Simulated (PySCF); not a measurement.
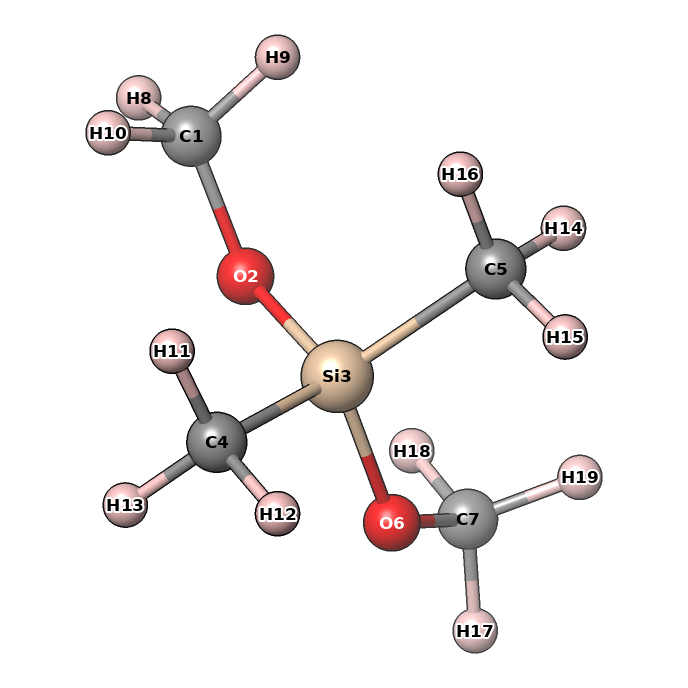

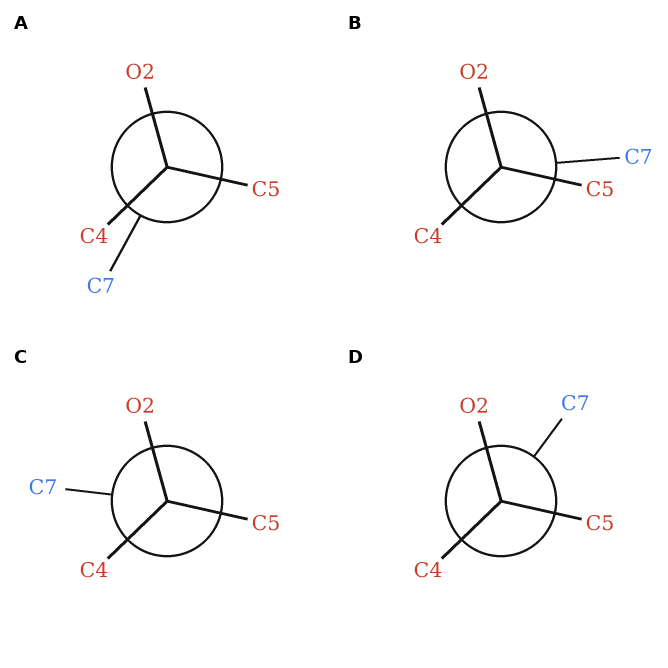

Atoms fade into the background with distance from the viewer. Bonds that would overlap in a projection are set slightly apart. The computed structure is the end point of a PBE0-D3(BJ)/def2-SVP optimisation. No frequency run is at hand to confirm it as a minimum.

Question: Which Newman projection shows the view along Si3–O6, with Si3 in front?

Answer: D. The torsion angle O2–Si3–O6–C7 is 52°, synclinal (gauche).

The PBE0-D3(BJ)/def2-SVP geometry optimisation behind this (19 atoms in its input) took 1.7 min of wall time on one thread (processor not recorded).
